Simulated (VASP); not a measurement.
# Al on the Si site in a supercell of Si, part 4 of 6

Wanted: what Al on the Si site costs in Si and how the lattice relaxes round it.

VASP 6.6.1, plane waves and PAW; the level of theory is named at each step.

So far. Step 2 (The host at zero pressure): The run ended after 2 ionic steps, 0.000 eV below its first step, once forces and stress met EDIFFG = -0.02. Step 4 (The supercell without the defect): The perfect cell has a gap of 0.51 eV on this mesh, with its valence-band top at 5.751 eV, and charged states follow.

### Step 5. Reference Al

This step: PBEsol; plane waves and PAW (Al) (VASP 6.6.1).

System of this step: Al. It takes space group Fm-3m (No. 225, cubic). Conventional cell: a = 4.050 Å, b = 4.050 Å, c = 4.050 Å, α = 90.00°, β = 90.00°, γ = 90.00°. Nearest to Al lie 12 Al at 2.86 Å.

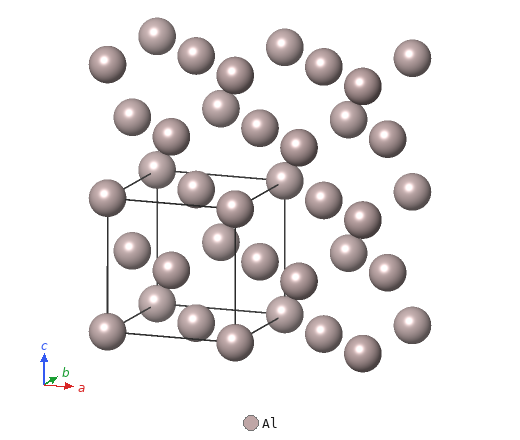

The cell of this step (aluminium light grey). 2×1×2 conventional cells are drawn. Some periodic images of atoms are drawn too.

The reference for Al is its crystal, relaxed at the cutoff of the large cell.

Input file INCAR:

```
SYSTEM = Al
PREC = Normal
ENCUT = 300
EDIFF = 1E-05
NELM = 120
ISMEAR = 1
SIGMA = 0.1
LREAL = Auto
ALGO = Fast
GGA = PS
NBANDS = 7
LORBIT = 11
LWAVE = .FALSE.
LCHARG = .FALSE.
KPAR = 8
IBRION = 2
NSW = 25
ISIF = 3
EDIFFG = -0.02
POTIM = 0.4
```

Input file POSCAR:

```
Al
1.0
    0.0000000000      2.0250000000      2.0250000000
    2.0250000000      0.0000000000      2.0250000000
    2.0250000000      2.0250000000      0.0000000000
Al
1
Direct
    0.0000000000      0.0000000000      0.0000000000
```

Input file KPOINTS:

```
Automatic mesh
0
Gamma
11 11 11
0 0 0
```

PAW data sets: Al (PBE family, release 64).

The run is started by

```console
> mpirun -np 8 vasp_std
```

What it wrote:

```text
[banner, memory and clock lines left out]
running    8 mpi-ranks, on    1 nodes
 distrk:  each k-point on    1 cores,    8 groups
 distr:  one band on    1 cores,    1 groups

 POSCAR found type information on POSCAR Al
 POSCAR found :  1 types and       1 ions
 [... a notice as in an earlier step ...]

|                                                                             |
|               ----> ADVICE to this user running VASP <----                  |
|                                                                             |
|     You have a (more or less) 'small supercell' and for smaller cells       |
|     it is recommended to use the reciprocal-space projection scheme!        |
|     The real-space optimization is not efficient for small cells and it     |
|     is also less accurate ...                                               |
|     Therefore, set LREAL=.FALSE. in the INCAR file.                         |
|                                                                             |

 [... a notice as in an earlier step ...]

 LDA part: xc-table for (Slater+PW92), standard interpolation
 POSCAR, INCAR and KPOINTS ok, starting setup
 FFT: planning ... GRIDC
 FFT: planning ... GRID_SOFT
 FFT: planning ... GRID
 WAVECAR not read
 entering main loop
       N       E                     dE             d eps       ncg     rms          rms(c)
DAV:   1    -0.339889723903E+01   -0.33989E+01   -0.62391E+02   924   0.136E+02
DAV:   2    -0.411874576712E+01   -0.71985E+00   -0.70505E+00  1134   0.155E+01
DAV:   3    -0.412181216849E+01   -0.30664E-02   -0.30592E-02  1064   0.990E-01
DAV:   4    -0.412181622146E+01   -0.40530E-05   -0.40528E-05  1134   0.289E-02
DAV:   5    -0.412181622349E+01   -0.20290E-08   -0.19908E-08  1113   0.503E-04    0.146E+00
RMM:   6    -0.410495784101E+01    0.16858E-01   -0.14659E-03   784   0.200E-01    0.842E-01
RMM:   7    -0.409351503655E+01    0.11443E-01   -0.43791E-03   784   0.335E-01    0.139E-01
RMM:   8    -0.409353033953E+01   -0.15303E-04   -0.25402E-04   784   0.103E-01    0.368E-02
RMM:   9    -0.409353385005E+01   -0.35105E-05   -0.31048E-05   778   0.379E-02
   1 F= -.40935339E+01 E0= -.40930863E+01  d E =-.409353E+01
 curvature:   0.00 expect dE= 0.000E+00 dE for cont linesearch  0.000E+00
 trial: gam= 0.00000 g(F)=  0.185E-64 g(S)=  0.618E-02 ort = 0.000E+00 (trialstep = 0.100E+01)
 search vector abs. value=  0.618E-02
 bond charge predicted
       N       E                     dE             d eps       ncg     rms          rms(c)
DAV:   1    -0.409689963760E+01   -0.33693E-02   -0.36172E-02   882   0.856E-01    0.146E-01
RMM:   2    -0.409672048971E+01    0.17915E-03   -0.15870E-04   784   0.945E-02    0.653E-02
RMM:   3    -0.409660255897E+01    0.11793E-03   -0.53668E-05   784   0.389E-02    0.212E-02
RMM:   4    -0.409660195378E+01    0.60519E-06   -0.14231E-05   594   0.227E-02
   2 F= -.40966020E+01 E0= -.40962081E+01  d E =-.306810E-02
 trial-energy change:   -0.003068  1 .order   -0.002999   -0.006182    0.000183
 step:   0.9730(harm=  0.9713)  dis= 0.00000  next Energy=    -4.096604 (dE=-0.307E-02)
 reached required accuracy - stopping structural energy minimisation
```

The job ended after 2.8 s (8 MPI ranks of AMD EPYC 7R43, shared host; peak memory 0.57 GiB; 14 s of CPU time).

Parts of OUTCAR (step 5):

```text
   k-points           NKPTS =     56   k-points in BZ     NKDIM =     56   number of bands    NBANDS=      7

   ENCUT  =  300.0 eV  22.05 Ry    4.70 a.u.   4.04  4.04  4.04*2*pi/ulx,y,z

   NELECT =       3.0000    total number of electrons

 E-fermi :   8.1729

 k-point     1 :       0.0000    0.0000    0.0000
  band No.  band energies     occupation
      1      -3.1069      2.00000
      2      20.9073      0.00000
      3      20.9074      0.00000
      4      20.9074      0.00000
      5      22.5222      0.00000
      6      22.5222      0.00000
    ...

  Total        0.0068343      0.0068343      0.0068343     -0.0000000      0.0000000     -0.0000000
  in kB        0.6772845      0.6772845      0.6772845     -0.0000000      0.0000000     -0.0000000
  external PRESSURE =       0.6772845 kB  Pullay stress =       0.0000000 kB

 POSITION                                       TOTAL-FORCE (eV/Angst)
 -----------------------------------------------------------------------------------
      2.00694     -0.00000      2.00694         0.000000      0.000000     -0.000000
 -----------------------------------------------------------------------------------
    total drift:                               -0.000000     -0.000000     -0.000000

  FREE ENERGIE OF THE ION-ELECTRON SYSTEM (eV)
  ---------------------------------------------------
  free  energy   TOTEN  =        -4.0966019538 eV

  energy  without entropy=       -4.0954203868  energy(sigma->0) =       -4.09620810

[... 1 part as in an earlier step ...]

[... 15 further parts left out ...]
```

CONTCAR:

```
Al
   1.00000000000000
    -0.0000000000000000    2.0069414136446597    2.0069414136446597
     2.0069414136446597   -0.0000000000000000    2.0069414136446597
     2.0069414136446597    2.0069414136446597    0.0000000000000000
  Al
     1
Direct
     0.0000000000000000    1.0000000000000000    0.0000000000000000
```

This run has no spin polarisation. Its electron count is odd, so without a moment it is a metal by construction. The k-mesh is coarse for a metal.

Relaxation path:

```
step  energy less that of the first step (eV)  largest force (eV/Å)  pressure (GPa)  volume (Å³)
   1                                   0.0000                0.0000           -2.23        16.61
   2                                  -0.0031                0.0000            0.07        16.17
```

| conventional cell, symmetrised | before | after | change |
| --- | --- | --- | --- |
| a (Å) | 4.050 | 4.014 | -0.9 % |
| b (Å) | 4.050 | 4.014 | -0.9 % |
| c (Å) | 4.050 | 4.014 | -0.9 % |
| volume (Å³/atom) | 16.61 | 16.17 | -2.7 % |

The relaxed structure:

```xyz
1
Lattice="0.0000 2.0069 2.0069 2.0069 0.0000 2.0069 2.0069 2.0069 0.0000" Properties=species:S:1:pos:R:3 pbc="T T T"
Al    0.0000    0.0000    0.0000
```

Numbers from this step:

* electronic cycles: 13
* electrons: 3
* free energy (TOTEN): -4.097 eV
* energy at zero smearing: -4.096 eV
* Fermi energy: 8.173 eV
* metallic: yes

The run ended after 2 ionic steps, 0.003 eV below its first step, once forces and stress met EDIFFG = -0.02.

Energy at zero smearing: -4.09621 eV.

### Step 6. The defect cell, spin collinear, charge 0

This step: PBEsol, spin-polarised, with small moments to start from; plane waves and PAW (Al, Si) (VASP 6.6.1).

System of this step: AlSi63. The cell holds 64 atoms: 1 Al and 63 Si. Cell: a = 10.877 Å, b = 10.877 Å, c = 10.877 Å, α = 90.0°, β = 90.0°, γ = 90.0°. It derives from Si. Nearest the centre at fractional (0.500, 0.000, 0.000): Al1 at 0.02 Å, Si63 at 2.32 Å, Si33 at 2.32 Å, Si55 at 2.33 Å, Si47 at 2.38 Å, Si31 at 3.85 Å, Si18 at 3.85 Å, Si15 at 3.85 Å.

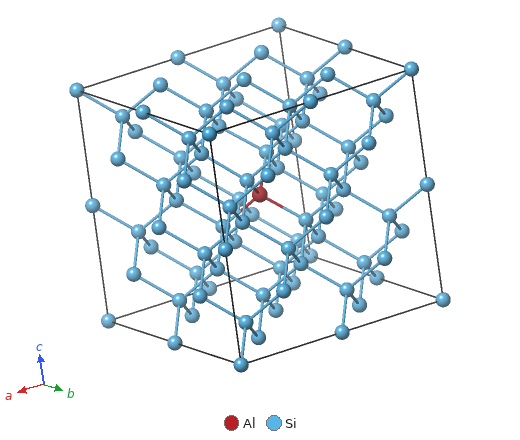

The cell of this step (aluminium red, silicon blue). Bonds to atoms that aren't drawn are left out. Some periodic images of atoms are drawn too.

Atoms within 3.3 Å of the defect's centre start slightly displaced, with symmetry off, so that a distortion can develop. The atoms relax at the host's fixed cell.

Input file INCAR:

```
SYSTEM = AlSi63
PREC = Normal
ENCUT = 300
EDIFF = 1E-05
NELM = 120
ISMEAR = 0
SIGMA = 0.05
LREAL = Auto
ALGO = Fast
GGA = PS
ISPIN = 2
MAGMOM = 0.6 0 0 0 0 0 0 0 0 0 0 0 0 0 0 0 0 0 0 0 0 0 0 0 0 0 0 0 0 0 0 0 0.6 0 0 0 0 0 0 0 0 0 0 0 0 0 0 0 0 0 0 0 0 0 0.6 0 0 0 0 0 0 0 0.6 0
LORBIT = 11
LWAVE = True
LCHARG = .TRUE.
KPAR = 4
NCORE = 2
IBRION = 2
NSW = 50
ISIF = 2
EDIFFG = -0.03
POTIM = 0.4
MAXMIX = 40
ISYM = 0
```

Input file POSCAR:

```
AlSi63
1.0
   10.8774530944      0.0000000000      0.0000000000
    0.0000000000     10.8774530944      0.0000000000
    0.0000000000      0.0000000000     10.8774530944
Al Si
1 63
Direct
    0.5003467600      0.9996356500      0.0017662800
    0.7500000000      0.2500000000      0.0000000000
    0.7500000000      0.0000000000      0.2500000000
    0.0000000000      0.0000000000      0.0000000000
    0.2500000000      0.2500000000      0.0000000000
    0.5000000000      0.5000000000      0.0000000000
    0.7500000000      0.7500000000      0.0000000000
    0.2500000000      0.0000000000      0.2500000000
    0.5000000000      0.2500000000      0.2500000000
    0.7500000000      0.5000000000      0.2500000000
    0.5000000000      0.0000000000      0.5000000000
    0.7500000000      0.2500000000      0.5000000000
    0.7500000000      0.0000000000      0.7500000000
    0.0000000000      0.5000000000      0.0000000000
    0.2500000000      0.7500000000      0.0000000000
    0.0000000000      0.2500000000      0.2500000000
    0.2500000000      0.5000000000      0.2500000000
    0.5000000000      0.7500000000      0.2500000000
    0.0000000000      0.0000000000      0.5000000000
    0.2500000000      0.2500000000      0.5000000000
    0.5000000000      0.5000000000      0.5000000000
    0.7500000000      0.7500000000      0.5000000000
    0.2500000000      0.0000000000      0.7500000000
    0.5000000000      0.2500000000      0.7500000000
    0.7500000000      0.5000000000      0.7500000000
    0.0000000000      0.7500000000      0.2500000000
    0.0000000000      0.5000000000      0.5000000000
    0.2500000000      0.7500000000      0.5000000000
    0.0000000000      0.2500000000      0.7500000000
    0.2500000000      0.5000000000      0.7500000000
    0.5000000000      0.7500000000      0.7500000000
    0.0000000000      0.7500000000      0.7500000000
    0.6254440600      0.1233851100      0.1213009200
    0.8750000000      0.3750000000      0.1250000000
    0.8750000000      0.1250000000      0.3750000000
    0.1250000000      0.1250000000      0.1250000000
    0.3750000000      0.3750000000      0.1250000000
    0.6250000000      0.6250000000      0.1250000000
    0.8750000000      0.8750000000      0.1250000000
    0.3750000000      0.1250000000      0.3750000000
    0.6250000000      0.3750000000      0.3750000000
    0.8750000000      0.6250000000      0.3750000000
    0.6250000000      0.1250000000      0.6250000000
    0.8750000000      0.3750000000      0.6250000000
    0.8750000000      0.1250000000      0.8750000000
    0.1250000000      0.6250000000      0.1250000000
    0.3684765000      0.8783887100      0.1259366700
    0.1250000000      0.3750000000      0.3750000000
    0.3750000000      0.6250000000      0.3750000000
    0.6250000000      0.8750000000      0.3750000000
    0.1250000000      0.1250000000      0.6250000000
    0.3750000000      0.3750000000      0.6250000000
    0.6250000000      0.6250000000      0.6250000000
    0.8750000000      0.8750000000      0.6250000000
    0.3735382400      0.1243486900      0.8800098400
    0.6250000000      0.3750000000      0.8750000000
    0.8750000000      0.6250000000      0.8750000000
    0.1250000000      0.8750000000      0.3750000000
    0.1250000000      0.6250000000      0.6250000000
    0.3750000000      0.8750000000      0.6250000000
    0.1250000000      0.3750000000      0.8750000000
    0.3750000000      0.6250000000      0.8750000000
    0.6236856000      0.8788308000      0.8759693100
    0.1250000000      0.8750000000      0.8750000000
```

Input file KPOINTS:

```
Automatic mesh
0
Gamma
2 2 2
0 0 0
```

PAW data sets: Al and Si (PBE family, release 64).

The run is started by

```console
> mpirun -np 8 vasp_std
```

What it wrote:

```text
[banner, memory and clock lines left out]
running    8 mpi-ranks, on    1 nodes
 distrk:  each k-point on    2 cores,    4 groups
 distr:  one band on    2 cores,    1 groups

 POSCAR found type information on POSCAR AlSi
 POSCAR found :  2 types and      64 ions
 [... a notice as in an earlier step ...]

 LDA part: xc-table for (Slater+PW92), standard interpolation
 POSCAR, INCAR and KPOINTS ok, starting setup
 FFT: planning ... GRIDC
 FFT: planning ... GRID_SOFT
 FFT: planning ... GRID
 WAVECAR not read
 entering main loop
       N       E                     dE             d eps       ncg     rms          rms(c)
DAV:   1     0.442047829783E+03    0.44205E+03   -0.69854E+04  5152   0.840E+02
DAV:   2    -0.319570324777E+03   -0.76162E+03   -0.72238E+03  6212   0.155E+02
DAV:   3    -0.370261688538E+03   -0.50691E+02   -0.49860E+02  6216   0.369E+01
DAV:   4    -0.371478460329E+03   -0.12168E+01   -0.12088E+01  6232   0.692E+00
DAV:   5    -0.371514924999E+03   -0.36465E-01   -0.36390E-01  6189   0.109E+00    0.283E+01
RMM:   6    -0.366751890280E+03    0.47630E+01   -0.28448E+00  5152   0.253E+00    0.170E+01
RMM:   7    -0.364652534725E+03    0.20994E+01   -0.69095E+00  5266   0.393E+00    0.161E+00
RMM:   8    -0.364698790523E+03   -0.46256E-01   -0.71846E-01  5291   0.155E+00    0.962E-01
RMM:   9    -0.364697118578E+03    0.16719E-02   -0.14491E-01  5168   0.674E-01    0.651E-01
RMM:  10    -0.364699021538E+03   -0.19030E-02   -0.28371E-02  5241   0.305E-01    0.375E-01
RMM:  11    -0.364700645141E+03   -0.16236E-02   -0.71902E-03  5169   0.170E-01    0.165E-01
RMM:  12    -0.364701104091E+03   -0.45895E-03   -0.18153E-03  5250   0.862E-02    0.101E-01
RMM:  13    -0.364701190343E+03   -0.86252E-04   -0.56729E-04  5481   0.404E-02    0.421E-02
RMM:  14    -0.364701199721E+03   -0.93781E-05   -0.10874E-04  5092   0.199E-02    0.156E-02
RMM:  15    -0.364701200135E+03   -0.41463E-06   -0.27842E-05  3437   0.101E-02
   1 F= -.36470120E+03 E0= -.36469566E+03  d E =-.364701E+03  mag=     0.0000
 curvature:   0.00 expect dE= 0.000E+00 dE for cont linesearch  0.000E+00
 trial: gam= 0.00000 g(F)=  0.277E+00 g(S)=  0.000E+00 ort = 0.000E+00 (trialstep = 0.100E+01)
 search vector abs. value=  0.277E+00
 bond charge predicted
       N       E                     dE             d eps       ncg     rms          rms(c)
DAV:   1    -0.364872713254E+03   -0.17151E+00   -0.30707E+00  5992   0.288E+00    0.821E-01
RMM:   2    -0.364883199820E+03   -0.10487E-01   -0.16524E-01  5152   0.800E-01    0.316E-01
RMM:   3    -0.364883756723E+03   -0.55690E-03   -0.25774E-02  5163   0.345E-01    0.170E-01
RMM:   4    -0.364883927381E+03   -0.17066E-03   -0.48547E-03  5268   0.147E-01    0.902E-02
RMM:   5    -0.364883990905E+03   -0.63524E-04   -0.10412E-03  5496   0.640E-02    0.444E-02
RMM:   6    -0.364884012380E+03   -0.21475E-04   -0.21239E-04  5129   0.286E-02    0.139E-02
RMM:   7    -0.364884013957E+03   -0.15775E-05   -0.36616E-05  3672   0.122E-02
   2 F= -.36488401E+03 E0= -.36487757E+03  d E =-.182814E+00  mag=     0.0000
[... from here on, the cycles between the ionic steps are left out ...]
   3 F= -.36490598E+03 E0= -.36489943E+03  d E =-.204779E+00  mag=    -0.0000
   4 F= -.36492505E+03 E0= -.36491846E+03  d E =-.190735E-01  mag=     0.0000
   5 F= -.36492972E+03 E0= -.36492312E+03  d E =-.237368E-01  mag=     0.0000
   6 F= -.36493368E+03 E0= -.36492707E+03  d E =-.396353E-02  mag=    -0.0001
   7 F= -.36493474E+03 E0= -.36492813E+03  d E =-.502686E-02  mag=    -0.0000
   8 F= -.36493592E+03 E0= -.36492930E+03  d E =-.117367E-02  mag=    -0.0000
   9 F= -.36493617E+03 E0= -.36492955E+03  d E =-.142627E-02  mag=     0.0000
 curvature:  -1.71 expect dE=-0.718E-03 dE for cont linesearch -0.198E-06
 trial: gam= 0.39047 g(F)=  0.419E-03 g(S)=  0.000E+00 ort =-0.132E-04 (trialstep = 0.169E+01)
 search vector abs. value=  0.637E-03
 bond charge predicted
       N       E                     dE             d eps       ncg     rms          rms(c)
DAV:   1    -0.364936627708E+03   -0.46015E-03   -0.12313E-02  5536   0.214E-01    0.530E-02
RMM:   2    -0.364936666096E+03   -0.38388E-04   -0.51827E-04  5152   0.509E-02    0.272E-02
RMM:   3    -0.364936669242E+03   -0.31459E-05   -0.96866E-05  5170   0.228E-02
  10 F= -.36493667E+03 E0= -.36493004E+03  d E =-.500005E-03  mag=    -0.0001
 trial-energy change:   -0.000500  1 .order   -0.000479   -0.000701   -0.000256
 step:   2.6674(harm=  2.6674)  dis= 0.00345  next Energy=  -364.936722 (dE=-0.552E-03)
 reached required accuracy - stopping structural energy minimisation
 writing wavefunctions
```

It took 39 min on 8 MPI ranks; peak memory 5.2 GiB; 5.2 h of CPU time.

[end of part 4 of 6]

[Lines on the potential files, build, host, timing and source positions are cut from VASP's logs without a mark.]

[Logs are printed without paths, hosts, clocks, repeated set-up lines and the standing remarks that a program may print on its own settings, such as how far it seeks lower states.]

[Hosts, paths, dates, database ids (printed as entryN), source tags and the programs' standing remarks are cut or masked in the printed files.]

[Runs that stopped without an error message from VASP are left out.]

[In band tables of VASP the shares of atoms and orbitals are scaled to a sum of 1 inside the atoms' spheres.]
